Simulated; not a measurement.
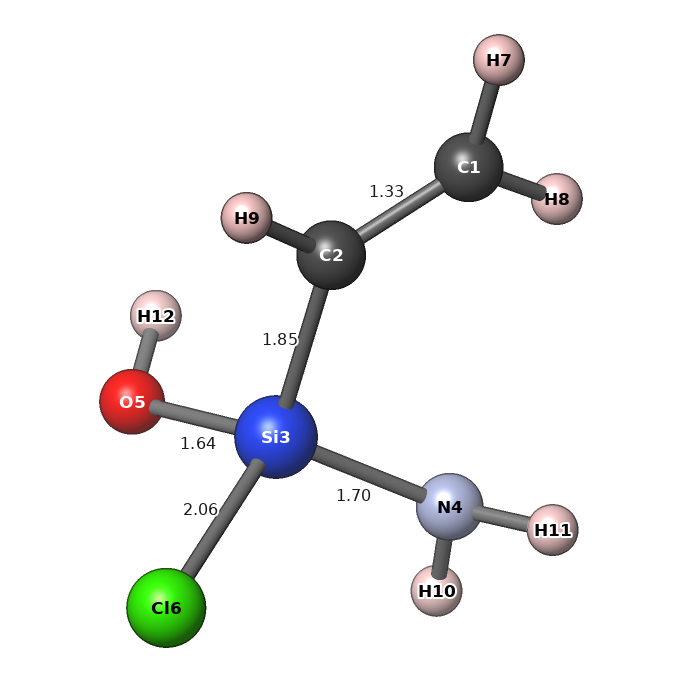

Bond lengths are marked in Å; every bond is drawn as one stick. The computed structure is the end point of a PBE0-D4/def2-TZVP optimisation. No frequency run is at hand to confirm it as a minimum.

Q: Assign a bond order to each marked bond.

A: C1–C2 double; C2–Si3 single; Si3–N4 single; Si3–O5 single; Si3–Cl6 single.

Q: Give the structure as SMILES.

A: C=C[Si@](N)(O)Cl

The PBE0-D4/def2-TZVP relaxation behind this needed 20 s of wall time on one NVIDIA H100 GPU, with 2 threads of AMD EPYC 7R13. Shared host and GPU; development build.
